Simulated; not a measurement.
## Effective band structure of SrEuAl8 (Eu on 50 % of the Sr sites, one arrangement)

Wanted: the spectral function A(k,E) of SrEuAl8 (Eu on 50 % of the Sr sites, one arrangement) along the parent's path. Spin–orbit coupling is left out of the bands unless a step names it.

Program: an electronic-structure code. Level of theory: DFT, PBE+U, plane-wave PAW, default files, scalar-relativistic. Results are calculated unless marked as measured.

The structure was built from a prototype and need not be the compound's stable phase.

## Step 1: The starting structure

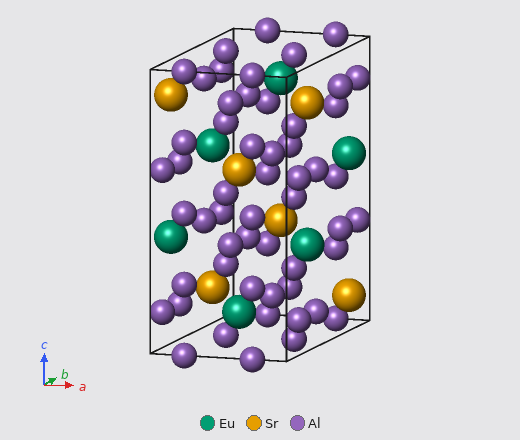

The starting structure, seen slightly off an axis (europium teal, strontium orange, aluminium purple). This picture shows the conventional cell, with its axes. Some periodic images of atoms are drawn too.

## Step 2: Relaxation

Atoms near a foreign or missing neighbour move off the ideal sites, so they are relaxed first.

File input.yaml:

```yaml
crystal:
  lattice:
    - [4.4024520375, -4.4024520375, 0.0]
    - [-2.2012260188, -6.6036780562, 5.562110285]
    - [-2.2012260188, -6.6036780562, -5.562110285]
  atoms:
    - { symbol: Eu, position: [0.75, 0.75, 0.75], spin: 7.0 }
    - { symbol: Eu, position: [0.5, 0.5, 0.5], spin: 7.0 }
    - { symbol: Sr, position: [0.25, 0.25, 0.25] }
    - { symbol: Sr, position: [0.0, 0.0, 0.0] }
    - { symbol: Al, position: [0.75, 0.354282, 0.145718] }
    - { symbol: Al, position: [0.5, 0.104282, 0.895718] }
    - { symbol: Al, position: [0.25, 0.854282, 0.645718] }
    - { symbol: Al, position: [0.0, 0.604282, 0.395718] }
    - { symbol: Al, position: [0.75, 0.145718, 0.354282] }
    - { symbol: Al, position: [0.5, 0.895718, 0.104282] }
    - { symbol: Al, position: [0.25, 0.645718, 0.854282] }
    - { symbol: Al, position: [0.0, 0.395718, 0.604282] }
    - { symbol: Al, position: [0.125, 0.875, 0.375] }
    - { symbol: Al, position: [0.875, 0.625, 0.125] }
    - { symbol: Al, position: [0.625, 0.375, 0.875] }
    - { symbol: Al, position: [0.375, 0.125, 0.625] }
    - { symbol: Al, position: [0.625, 0.875, 0.375] }
    - { symbol: Al, position: [0.375, 0.625, 0.125] }
    - { symbol: Al, position: [0.125, 0.375, 0.875] }
    - { symbol: Al, position: [0.875, 0.125, 0.625] }
magnetization:
  spin_polarized: true
kpoints:
  mp_grid: { grid: [6, 6, 6] }
scf:
  occupations: { method: fermi_dirac, width: 0.05 }
  n_extra_bands: 22
hamiltonian:
  xc: pbe
  pseudopotentials: { kind: paw }
  hubbard: [{ species: Eu, l: f, u_eff: 6 }]
output:
  forces: true
relax:
  f_tol: 0.04
  max_steps: 40
```

Started as:

```sh
dft run input.yaml --threads 8 --pin off --max-ram 12288MiB --backend cpu --events-out ev --progress --plain --runs-dir out
```

Numbers of over 12 decimals in the logs are rounded to 6 here.

The program printed:

```text
Warning: the band count 73 (scf.n_extra_bands) hosts the net moment |M| = 14.0000 μB (N_el = 102) but caps the reachable moment at 2·n_bands − N_el = 44.0000 μB, below the 78 bands that the automatic rule leaves for it — a moment growing past the seed, or the majority channel's smearing tail, pins there with fewer empty majority states than that count leaves; raise or omit scf.n_extra_bands unless the cap is intended
Eu: projections on atomic orbitals take those of the free atom [Kr 4d10] 4f7 5s2 5p6 5d0 6s2, of charge +0.00 (hamiltonian.pseudopotentials.projection_atoms); the dataset's partial waves leave at most 1.0e-3 of an orbital's norm unspanned inside its sphere
Sr: projections on atomic orbitals take those of the free atom [Ar 3d10] 4s2 4p6 5s2, of charge +0.00 (hamiltonian.pseudopotentials.projection_atoms); the dataset's partial waves leave at most 2.8e-6 of an orbital's norm unspanned inside its sphere
Al: projections on atomic orbitals take those of the free atom [Ne] 3s2 3p1, of charge +0.00 (hamiltonian.pseudopotentials.projection_atoms); the dataset's partial waves leave at most 3.3e-8 of an orbital's norm unspanned inside its sphere
scf.n_extra_bands = 22 over 51 filled bands (N_el = 102.0): the run solves 73 bands
Engine: dft, x86_64-unknown-linux-gnu
Pseudopotentials: kind: paw
Pseudopotential: Eu, paw, valence charge 17, recommended cutoff 420 eV (normal), Eu.paw
Pseudopotential: Sr, paw, valence charge 10, recommended cutoff 420 eV (normal), Sr.paw
Pseudopotential: Al, paw, valence charge 3, recommended cutoff 420 eV (normal), Al.paw
Functional definition: PBE
  parameter kappa = 0.804
  parameter beta = 0.066725
  exchange = pbe_x(kappa = kappa, mu = beta*pi^2/3)
  correlation = pbe_c(beta = beta)
Crystal: 20 atoms, lattice volume = 431.210 Å³
Basis set: ecut = 420 eV, 8385 PW (Γ), exchange–correlation on 90×120×120 points (8 copies of the dense FFT grid, shifted against one another)
Bands: 73, of which v1, the nominal top of the filled ones, is band 51 counted from 1 (50 counted from 0)
Symmetry: 8 space group operations
Space group: Imma (ITA 74), of the structure as read, at distance tolerance 7.6e-5 Å
Magnetic group: BNS 74.554 (UNI 652), of the structure as read, at distance tolerance 7.6e-5 Å
k-points: 46 of 216
Non-local potential: Eu, projectors of the file, l = 0: 3, l = 1: 2, l = 2: 2, l = 3: 3
Non-local potential: Sr, projectors of the file, l = 0: 3, l = 1: 2, l = 2: 2
Non-local potential: Al, projectors of the file, l = 0: 2, l = 1: 2, l = 2: 1
PAW form: soft (Blöchl's): semilocal exchange-correlation on the pseudo side does not see the compensation charge
PAW one-centre angular grid: Eu, 590 points (default); XC on 64 Gauss nodes
PAW one-centre angular grid: Sr, 110 points (default); XC on 64 Gauss nodes
PAW one-centre angular grid: Al, 110 points (default); XC on 64 Gauss nodes
Initial density: superposition of atomic densities (chi_scale 0.1, normalization cell, long waves kept (reshape's long-wave potential 0.12 eV rms))
Starting moments: Σ|m| = 14 μB on 2 of 20 sites
Initial wavefunctions: pseudopotential atomic-orbital guess
Functional: x = pbe(κ = 0.804, μ = 0.219515), c = pbe(β = 0.066725)
SCF iter   1: F=—  HF=-33221.537178 eV  |F-HF|=—  |Δ(HF+E_count)|=         —  Δρ=1.32e-1 (↑1.32e-1 ↓1.08e-1)  dr2=1.03e1  dr2_m=5.61e1  M=14.466 μB ∫|m|=15.074 μB  β_m=1.00  ethr=3.10e-3  ⟨swp⟩=14.8  Hψ=45294  notcnv=0  defer=22
preconditioner: auto → Kerker (q_TF=auto, 2.146 Å⁻¹)  [metal: Δε(μ)=0.001 eV  Ē_g=5.831 eV  σ=0.050 eV  W_gap=0.00  n_scr=64 (ndim 8)  ℏωp=15.0 eV  f_vac=0.000  D(μ)=6.25/eV (n_scr^D=40)]
spin=Collinear: Kerker preconditioning applied to the charge; magnetization (m = ρ↑ − ρ↓) channel mixes plain (no charge-response kernel on spin).
SCF iter   2: F=—  HF=-33208.249022 eV  |F-HF|=—  |Δ(HF+E_count)|=    1.33e1  Δρ=1.98e-2 (↑1.98e-2 ↓1.39e-2)  dr2=5.65e0  dr2_m=6.83e-1  M=14.140 μB ∫|m|=14.783 μB  β_m=1.00  ethr=3.10e-3  ⟨swp⟩=3.8  Hψ=17231  notcnv=0  defer=654
SCF iter   3: F=—  HF=-33212.411157 eV  |F-HF|=—  |Δ(HF+E_count)|=    4.16e0  Δρ=5.01e-3 (↑5.01e-3 ↓4.57e-3)  dr2=1.07e0  dr2_m=6.85e-3  M=14.096 μB ∫|m|=14.681 μB  β_m=0.30  ethr=3.10e-3  ⟨swp⟩=3.9  Hψ=11300  notcnv=0  defer=654
SCF iter   4: F=—  HF=-33218.297958 eV  |F-HF|=—  |Δ(HF+E_count)|=    5.89e0  Δρ=3.12e-3 (↑1.64e-3 ↓3.12e-3)  dr2=5.50e-2  dr2_m=1.37e-2  M=14.115 μB ∫|m|=14.684 μB  β_m=1.00  ethr=1.05e-3  ⟨swp⟩=3.8  Hψ=14585  notcnv=0  defer=656
SCF iter   5: F=—  HF=-33222.019977 eV  |F-HF|=—  |Δ(HF+E_count)|=    3.72e0  Δρ=2.20e-3 (↑8.64e-4 ↓2.20e-3)  dr2=2.29e-2  dr2_m=5.64e-3  M=14.118 μB ∫|m|=14.666 μB  β_m=1.00  ethr=5.39e-5  ⟨swp⟩=2.7  Hψ=13098  notcnv=0  defer=657
SCF iter   6: F=—  HF=-33223.436456 eV  |F-HF|=—  |Δ(HF+E_count)|=    1.42e0  Δρ=1.49e-3 (↑1.49e-3 ↓9.85e-4)  dr2=2.71e-3  dr2_m=5.80e-3  M=14.114 μB ∫|m|=14.649 μB  β_m=0.30  ethr=2.25e-5  ⟨swp⟩=2.5  Hψ=13030  notcnv=0  defer=657
SCF iter   7: F=—  HF=-33224.156189 eV  |F-HF|=—  |Δ(HF+E_count)|=   7.20e-1  Δρ=1.26e-3 (↑5.59e-4 ↓1.26e-3)  dr2=2.55e-3  dr2_m=2.95e-3  M=14.120 μB ∫|m|=14.654 μB  β_m=1.00  ethr=2.65e-6  ⟨swp⟩=2.5  Hψ=12778  notcnv=0  defer=657
SCF iter   8: F=—  HF=-33224.502121 eV  |F-HF|=—  |Δ(HF+E_count)|=   3.46e-1  Δρ=5.23e-4 (↑5.23e-4 ↓3.98e-4)  dr2=1.36e-4  dr2_m=8.26e-4  M=14.119 μB ∫|m|=14.649 μB  β_m=1.00  ethr=2.50e-6  ⟨swp⟩=2.0  Hψ=12081  notcnv=0  defer=656
SCF iter   9: F=—  HF=-33224.650074 eV  |F-HF|=—  |Δ(HF+E_count)|=   1.48e-1  Δρ=2.05e-4 (↑1.32e-4 ↓2.05e-4)  dr2=6.50e-5  dr2_m=9.43e-5  M=14.122 μB ∫|m|=14.652 μB  β_m=1.00  ethr=1.33e-7  ⟨swp⟩=3.1  Hψ=14004  notcnv=0  defer=656
SCF iter  10: F=—  HF=-33224.717463 eV  |F-HF|=—  |Δ(HF+E_count)|=   6.74e-2  Δρ=1.59e-4 (↑1.59e-4 ↓1.46e-4)  dr2=4.28e-6  dr2_m=9.12e-5  M=14.121 μB ∫|m|=14.651 μB  β_m=0.30  ethr=3.92e-8  ⟨swp⟩=5.5  Hψ=23591  notcnv=0
Mixer restart at iter 10: flushing history
spin-set hold released at iteration 10 (settled: charge residual and site-moment steps within their bounds): the magnetisation degrees of freedom join the quasi-Newton model from the next iteration; the mixer history was flushed
SCF iter  11: F=—  HF=-33224.749074 eV  |F-HF|=—  |Δ(HF+E_count)|=   3.16e-2  Δρ=1.98e-4 (↑1.12e-4 ↓1.98e-4)  dr2=3.26e-5  dr2_m=9.23e-5  M=14.121 μB ∫|m|=14.651 μB  β_m=0.65  ethr=4.19e-9  ⟨swp⟩=5.0  Hψ=22277  notcnv=0
SCF iter  12: F=—  HF=-33224.781320 eV  |F-HF|=—  |Δ(HF+E_count)|=   3.22e-2  Δρ=4.63e-4 (↑4.63e-4 ↓9.78e-5)  dr2=5.02e-4  dr2_m=3.08e-4  M=14.119 μB ∫|m|=14.644 μB  β_m=0.54  ethr=4.19e-9  ⟨swp⟩=6.4  Hψ=26075  notcnv=0
[...]
SCF iter   7: F=—  HF=-33225.237934 eV  |F-HF|=—  |Δ(HF+E_count)|=   7.14e-1  Δρ=1.14e-3 (↑9.60e-4 ↓1.14e-3)  dr2=8.01e-4  dr2_m=4.21e-3  M=14.075 μB ∫|m|=14.611 μB  β_m=1.00  ethr=2.56e-5  ⟨swp⟩=2.2  Hψ=12683  notcnv=0  defer=664
SCF iter   8: F=—  HF=-33225.589623 eV  |F-HF|=—  |Δ(HF+E_count)|=   3.52e-1  Δρ=4.46e-4 (↑1.81e-4 ↓4.46e-4)  dr2=3.60e-4  dr2_m=3.53e-4  M=14.078 μB ∫|m|=14.613 μB  β_m=1.00  ethr=7.86e-7  ⟨swp⟩=3.1  Hψ=12950  notcnv=0  defer=663
SCF iter   9: F=—  HF=-33225.742043 eV  |F-HF|=—  |Δ(HF+E_count)|=   1.52e-1  Δρ=2.36e-4 (↑1.89e-4 ↓2.36e-4)  dr2=3.84e-5  dr2_m=1.68e-4  M=14.078 μB ∫|m|=14.611 μB  β_m=0.30  ethr=3.53e-7  ⟨swp⟩=3.0  Hψ=12092  notcnv=0  defer=663
Mixer restart at iter 9: flushing history
spin-set hold released at iteration 9 (settled: charge residual and site-moment steps within their bounds): the magnetisation degrees of freedom join the quasi-Newton model from the next iteration; the mixer history was flushed
SCF iter  10: F=—  HF=-33225.809496 eV  |F-HF|=—  |Δ(HF+E_count)|=   6.75e-2  Δρ=3.05e-4 (↑2.05e-4 ↓3.05e-4)  dr2=6.35e-5  dr2_m=2.46e-4  M=14.078 μB ∫|m|=14.610 μB  β_m=0.65  ethr=3.76e-8  ⟨swp⟩=3.0  Hψ=14329  notcnv=0  defer=663
SCF iter  11: F=—  HF=-33225.877524 eV  |F-HF|=—  |Δ(HF+E_count)|=   6.80e-2  Δρ=4.05e-4 (↑4.05e-4 ↓1.58e-4)  dr2=2.30e-4  dr2_m=3.11e-4  M=14.076 μB ∫|m|=14.605 μB  β_m=0.68  ethr=3.76e-8  ⟨swp⟩=3.0  Hψ=16153  notcnv=0  defer=663
SCF iter  12: F=—  HF=-33225.877490 eV  |F-HF|=—  |Δ(HF+E_count)|=   3.38e-5  Δρ=8.95e-5 (↑4.85e-5 ↓8.95e-5)  dr2=4.98e-5  dr2_m=7.16e-6  M=14.078 μB ∫|m|=14.607 μB  β_m=0.65  ethr=3.76e-8  ⟨swp⟩=2.5  Hψ=11476  notcnv=0  defer=663
SCF iter  13: F=—  HF=-33225.877492 eV  |F-HF|=—  |Δ(HF+E_count)|=   1.84e-6  Δρ=3.53e-5 (↑2.67e-5 ↓3.53e-5)  dr2=5.32e-7  dr2_m=3.78e-6  M=14.077 μB ∫|m|=14.607 μB  β_m=0.83  ethr=3.76e-8  ⟨swp⟩=2.0  Hψ=10317  notcnv=0  defer=663
SCF iter  14: F=—  HF=-33225.877497 eV  |F-HF|=—  |Δ(HF+E_count)|=   5.84e-6  Δρ=1.21e-5 (↑8.97e-6 ↓1.21e-5)  dr2=8.68e-8  dr2_m=4.33e-7  M=14.077 μB ∫|m|=14.607 μB  β_m=0.91  ethr=9.80e-11  ⟨swp⟩=2.9  Hψ=20524  notcnv=0
SCF iter  15: F=-33225.877498 eV  HF=-33225.877498 eV  |F-HF|=1.71e-8  |Δ(HF+E_count)|=   7.28e-7  Δρ=2.01e-6 (↑1.96e-6 ↓2.01e-6)  dr2=4.14e-9  dr2_m=1.53e-8  M=14.077 μB ∫|m|=14.607 μB  ethr=8.51e-11  ⟨swp⟩=3.1  Hψ=15968  notcnv=0
SCF 1 converged in 15 iterations: F = -33225.877498 eV  dr2 = 4.14e-9
WARN: a single-point calculation of the run's input, under the relaxation's own `scf.mixing.negative_modes` where the relaxation goes by `scf.lower_state_search: light` itself or types `scf.max_iter`, was made at the relaxed geometry, from the atoms, in 15 SCF iterations in all. It converged -0.0 meV from the relaxation's final energy, with moments (6.94, 6.94, 0.00, 0.00, 0.00, 0.00, -0.01, -0.01, 0.00, 0.00, -0.01, [...]
SCF converged after 6 iterations
Magnetization: 14.0772 μB (58.0386 up, 43.9614 down)
Absolute magnetization: 14.6084 μB (∫|ρ↑−ρ↓|, with the PAW one-centre terms)
Spin contamination: 0.1392 ħ² per cell (⟨S²⟩ above its minimum at these occupations)
Per-site moments (μB) at R_I (Å): [(6.937048, 1.385090), (6.937048, 1.385090), (-0.00147341, 1.389590), (-0.00147341, 1.389590), (-0.00488799, 1.062082), (-0.00488799, 1.062082), (-0.00930885, 1.057139), (-0.00930885, 1.057139), (-0.00488799, 1.062082), (-0.00488799, 1.062082), (-0.00930885, 1.057139), (-0.00930885, 1.057139), (-0.00848072, 1.095251), (-0.0086387, 1.095875), (-0.00848072, 1.095251), (-0.0086387, 1.095875), (-0.00848072, 1.095251), (-0.0086387, 1.095875), (-0.00848072, 1.095251), (-0.0086387, 1.095875)]
Free energy (F): -33225.877498 eV
Harris-Foulkes:  -33225.877498 eV  (|F-HF|=9.41e-9)
Internal energy: -33225.834691 eV  (E = F + TS)
E sigma→0 (E₀):  -33225.856095 eV
Entropy (-TS):   -0.042807 eV (-2.140 meV/atom)
Fermi energy:    7.806181 eV
--- Per-component energies (eV) ---
  E_band       = -180.841243
  E_kinetic    = 1548.762245
  E_local      = -6617.725403  (includes V_loc(G=0)·N_el)
  E_nonlocal   = 1529.688482
  E_hartree    = 2588.796416
  E_xc         = -1330.439898
  E_vxc        = -1184.793931  (∫ρ·V_xc dr)
  E_hubbard    = 0.325812  (on-site DFT+U / exact-exchange correction)
  E_vhub       = -41.133953  (the Hubbard potential's part of the band-sum identity)
  E_paw        = -25650.532480  (= ΣΔE_a)
  E_vpaw       = -593.227488  (= ΣTr[D̂ρ^β])
  E_aug_tail   = -0.000038  (compensation charges beyond the density's cutoff)
  E_ewald      = -5294.709827
  E_smearing   = -0.042807  (= −TS)
  E_closure    = 0.000000  (closes the sum)
  Σ components = -33225.877498   (vs F -33225.877498, Δ=0.00e0)
--- Forces (eV/Å), atoms counted from 1 ---
  atom   1  Eu    -0.00283841    -0.00283841     0.00000000
  atom   2  Eu     0.00283841     0.00283841     0.00000000
  atom   3  Sr     0.00600026     0.00600026     0.00000000
  atom   4  Sr    -0.00600026    -0.00600026     0.00000000
  atom   5  Al    -0.00110478    -0.00110478     0.00332959
  atom   6  Al     0.00110478     0.00110478     0.00332959
  atom   7  Al    -0.00053078    -0.00053078    -0.00254853
  atom   8  Al     0.00053078     0.00053078    -0.00254853
  atom   9  Al    -0.00110478    -0.00110478    -0.00332959
  atom  10  Al     0.00110478     0.00110478    -0.00332959
  atom  11  Al    -0.00053078    -0.00053078     0.00254853
  atom  12  Al     0.00053078     0.00053078     0.00254853
  atom  13  Al     0.00000000     0.00000000     0.00190032
  atom  14  Al    -0.00233241     0.00233241     0.00000000
  atom  15  Al     0.00000000     0.00000000    -0.00190032
  atom  16  Al     0.00233241    -0.00233241    -0.00000000
  atom  17  Al     0.00000000     0.00000000     0.00190032
  atom  18  Al     0.00233241    -0.00233241     0.00000000
  atom  19  Al     0.00000000     0.00000000    -0.00190032
  atom  20  Al    -0.00233241     0.00233241    -0.00000000
  max |Σ_I F_I| component: 1.73e-18 eV/Å
--- Band table (eV; the first three rows and the last of 92) ---
  k-point 0 ↑: bands = [... 47 lower, 5.5299, 5.6000, 5.8196, 6.6180, 6.6342, 6.6399, 6.6884, 6.6896, ... 18 higher]
  k-point 1 ↑: bands = [... 47 lower, 5.5812, 5.6061, 5.7436, 5.8713, 6.3988, 6.4318, 6.6081, 6.7373, ... 18 higher]
  k-point 2 ↑: bands = [... 47 lower, 5.5715, 5.6227, 5.6467, 5.6616, 6.0646, 6.0755, 6.2376, 6.8151, ... 18 higher]
  k-point 45 ↓: bands = [... 47 lower, 8.7941, 9.1114, 9.1248, 9.1507, 9.1613, 9.3718, 9.3911, 9.7374, ... 18 higher]
--- Relaxed structure (5 steps of the walk, 5 accepted, 0 SCFs on fresh bases) ---
  F+E_penalty+E_count = -33225.87749821 eV   max|allowed force component| = 6.000e-3 eV/Å
  atoms:
    - { symbol: Eu, position: [0.749957, 0.750043, 0.750043] }
    - { symbol: Eu, position: [0.500043, 0.499957, 0.499957] }
    - { symbol: Sr, position: [0.249853, 0.250147, 0.250147] }
    - { symbol: Sr, position: [0.000147441, -0.000147441, -0.000147441] }
    - { symbol: Al, position: [0.749281, 0.366446, 0.134992] }
    - { symbol: Al, position: [0.500719, 0.115008, 0.883554] }
    - { symbol: Al, position: [0.250791, 0.864397, 0.634020] }
    - { symbol: Al, position: [-0.000791322, 0.615980, 0.385603] }
    - { symbol: Al, position: [0.749281, 0.134992, 0.366446] }
    - { symbol: Al, position: [0.500719, 0.883554, 0.115008] }
    - { symbol: Al, position: [0.250791, 0.634020, 0.864397] }
    - { symbol: Al, position: [-0.000791322, 0.385603, 0.615980] }
    - { symbol: Al, position: [0.125, 0.874580, 0.375420] }
    - { symbol: Al, position: [0.875473, 0.625000, 0.125000] }
    - { symbol: Al, position: [0.625000, 0.375420, 0.874580] }
    - { symbol: Al, position: [0.374527, 0.125000, 0.625] }
    - { symbol: Al, position: [0.625000, 0.874580, 0.375420] }
    - { symbol: Al, position: [0.374527, 0.625, 0.125000] }
    - { symbol: Al, position: [0.125, 0.375420, 0.874580] }
    - { symbol: Al, position: [0.875473, 0.125000, 0.625000] }
```

Elapsed: 2.8 min, on 8 threads of AMD EPYC 7B13 (Zen 3), shared host; peak memory 3.9 GiB; 21 min of CPU time.

The steps of the relaxation:

```tsv
step	energy less that of the first step (eV)	largest force component (eV/Å)
1	0.0000	2.4529
2	-1.0029	0.6293
3	-1.0442	0.3603
4	-1.0957	0.0468
5	-1.0964	0.0060
5	-1.0964	0.0060
```

The run keeps the 8 symmetry operations that it works with, so distortions that break them were not tested.

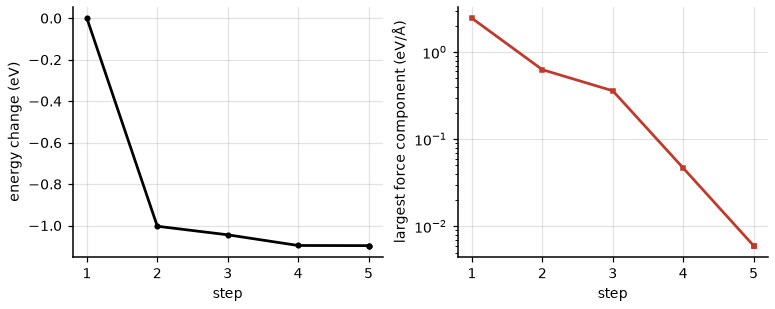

Energy and largest force along the relaxation.

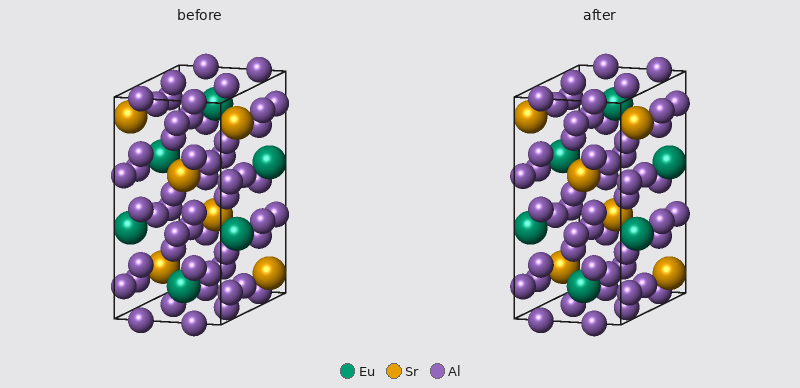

The structure before and after the relaxation, drawn at the same scale.

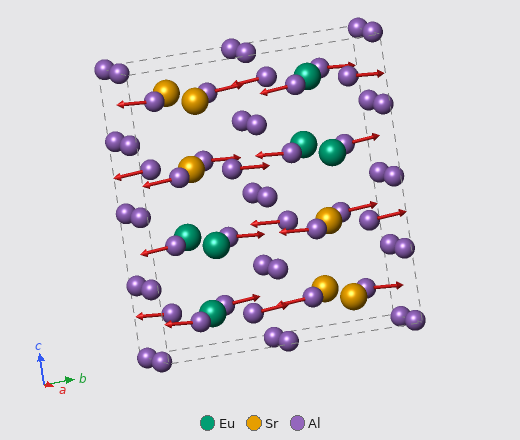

Displacements in the relaxation, exaggerated; the longest in the cell stands for 0.13 Å. Some periodic images of atoms are drawn too.

The atoms that moved most (Å):

```tsv
atom	dx	dy	dz	length
Al9	-0.006	-0.006	-0.127	0.128
Al5	-0.006	-0.006	0.127	0.128
Al6	0.006	0.006	0.127	0.128
Al10	0.006	0.006	-0.127	0.128
Al12	-0.007	-0.007	-0.121	0.122
Al8	-0.007	-0.007	0.121	0.122
Al11	0.007	0.007	-0.121	0.122
Al7	0.007	0.007	0.121	0.122
```

This step gave:

- free energy: -33225.8775 eV
- energy at zero smearing: -33225.8561 eV
- smearing term TS: 0.04281 eV
- Fermi energy: 7.806 eV
- magnetization: 14.08 μB
- absolute magnetization: 14.61 μB
- symmetry operations: 8

The relaxation ends 55 meV an atom lower, with a largest force component of 0.006 eV/Å.

(Part 1 of 3 ends here.)

[Logs are printed without paths, hosts, clocks, repeated set-up lines and the standing remarks that a program may print on its own settings, such as how far it seeks lower states.]

[Hosts, paths, dates, database ids (printed as entryN), source tags and the programs' standing remarks are cut or masked in the printed files.]

[Maps of the electrostatic potential energy from the program leave out the sawtooth potential of an applied field or a dipole correction, so their vacuum need not be flat; work functions include it.]
